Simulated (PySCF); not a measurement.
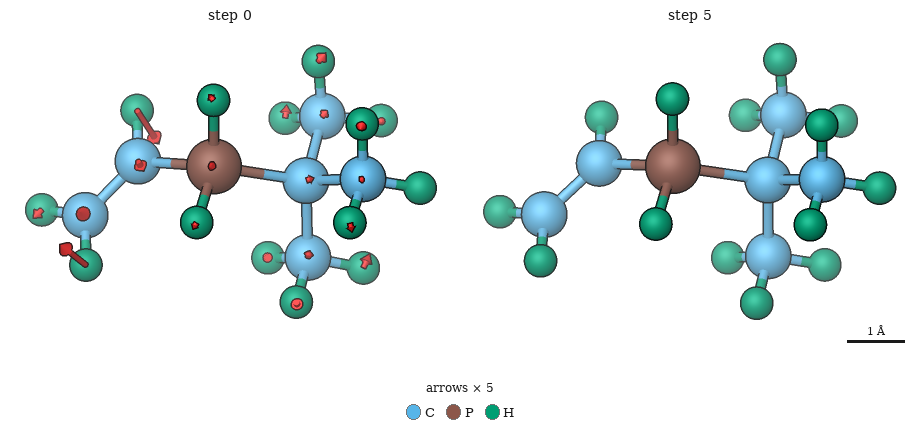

The structure of C₆H₁₄P (charge +1) before (left) and after (right) a relaxation, at one scale. The red arrows give the displacements, magnified 5 times.

Style: ball-and-stick. Shown at a tilt.

The start comes from GFN2-xTB. Its atoms were then displaced at random by about 0.01 Å.

The calculation used PBE0-D3(BJ)/def2-SVP geometry optimisation, gas phase in PySCF. 

Question: Summarise the run.

Answer: An H atom moves most after the best rigid fit: 0.21 Å. Largest moves by element: H 0.21 Å, C 0.08 Å, P 0.03 Å. Among the contacts that change: C–H 1.050 → 1.095 Å, H–P 1.372 → 1.412 Å, C–P 1.800 → 1.838 Å, C–H 1.069 → 1.100 Å. Among the angles between lasting bonds that change: H–C–H 111.5° → 108.8°, C–C–H 120.2° → 122.9°, C–C–H 110.0° → 112.3°. After 5 geometry steps the energy has fallen by 0.175 eV.

Timing: the PBE0-D3(BJ)/def2-SVP geometry optimisation behind this (21 atoms in its input) took 89 s of wall time on one thread of Arm Neoverse V2, with a peak memory of 0.75 GiB. The host was shared with other jobs, which can slow a run.
